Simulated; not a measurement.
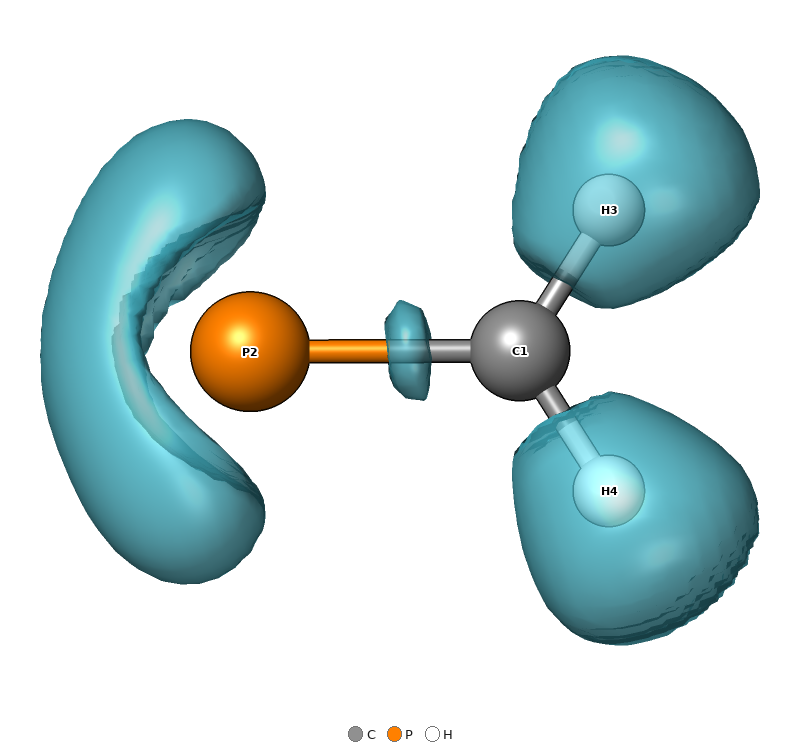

*CH2P (charge +1, triplet). Isosurface of the ELF at 0.9 (cyan), seen at a tilt. Only the valence region is drawn (cores and ρ < 0.01 e/Å³ removed).*

Geometry: B3LYP-D3(BJ)/def2-SVP.

The calculation used an electronic-structure code, isolated molecule in a Gaussian basis; Kohn-Sham density functional theory, functional PBE0.

Q: What do the ELF domains correspond to?

A: The ELF exceeds this value in one region between bonded C–P atoms (shared pairs), two regions around hydrogen nuclei and one ring or bowl of non-bonding electrons around P.

Values along some short contacts:
C–P (1.77 Å): the ELF peaks at about 0.95 between the atoms; localised, covalent bonding. C–H (1.10 Å): the ELF climbs to about 1 towards the hydrogen, as it does in any bond to H; an ordinary covalent bond to hydrogen.

The run behind this (4 atoms in its input) took 7.2 s (wall time) on one thread of Intel Xeon at 2.5 GHz (Skylake/Cascade Lake). The host was shared, so the time is rough. The program was a development build.
